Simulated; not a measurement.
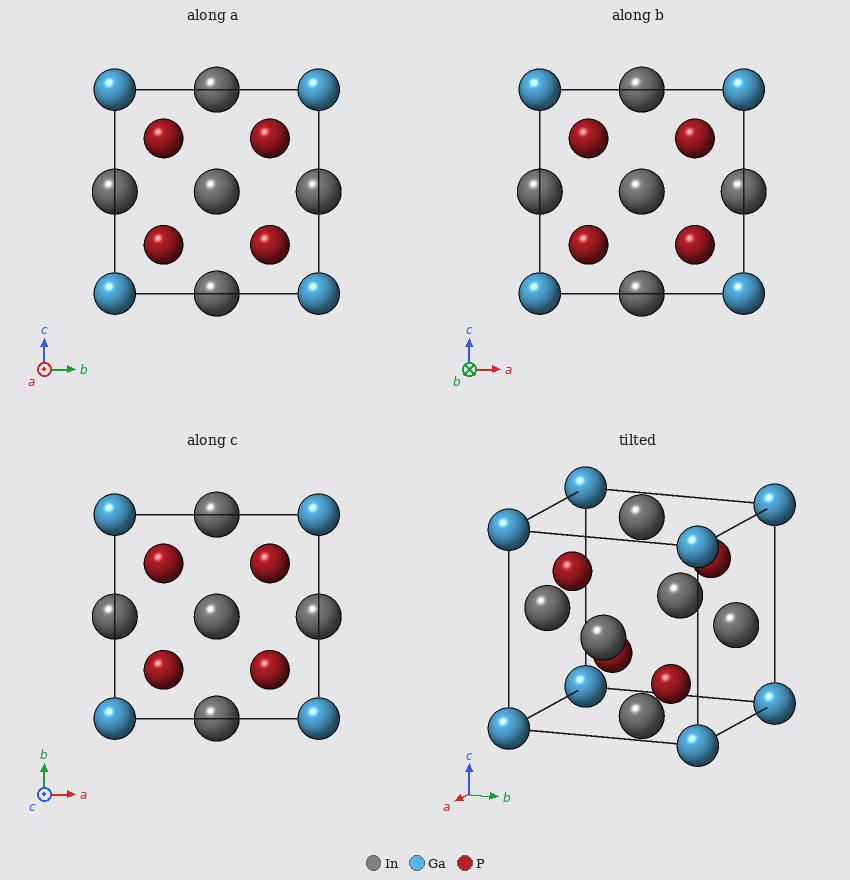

The image is a spheres-only drawing of a crystal, viewed along the a axis, along the b axis, along the c axis and slightly off an axis. Atoms at the boundary of the conventional unit cell (the box) are drawn once for each face, edge or corner they touch.

Lattice parameters: a = 5.8457 Å, b = 5.8457 Å, c = 5.8457 Å, α = 90.000°, β = 90.000°, γ = 90.000°.

Give the structure in the form of a CIF with its space group and independent sites, with free fractional coordinates to two decimals.

```cif
data_structure
_symmetry_space_group_name_H-M 'P -4 3 m'
_symmetry_Int_Tables_number 215
_cell_length_a 5.8457
_cell_length_b 5.8457
_cell_length_c 5.8457
_cell_angle_alpha 90.000
_cell_angle_beta 90.000
_cell_angle_gamma 90.000
_cell_volume 199.76
loop_
_atom_site_label
_atom_site_type_symbol
_atom_site_symmetry_multiplicity
_atom_site_Wyckoff_symbol
_atom_site_fract_x
_atom_site_fract_y
_atom_site_fract_z
_atom_site_occupancy
In1 In 3 c 0.50 0.00 0.50 1
Ga1 Ga 1 a 0.00 0.00 0.00 1
P1 P 4 e 0.24 0.76 0.76 1
```

Provenance: a structure type filled with these elements by a generator (whether the compound takes this form wasn't checked). A relaxation with DFT PBE, scalar-relativistic, plane waves, PAW gave the geometry drawn.

Timing: the PBE cell relaxation behind this (8 atoms in its input) took 17 s (wall time) on 4 threads of Arm Neoverse V2, with a peak memory of 0.58 GiB. The command was `dft run input.yaml --threads 4 --pin off --max-ram 8192MiB --backend cpu --events-out ev --progress --plain --runs-dir out`. The host was shared, and the program was a development build.
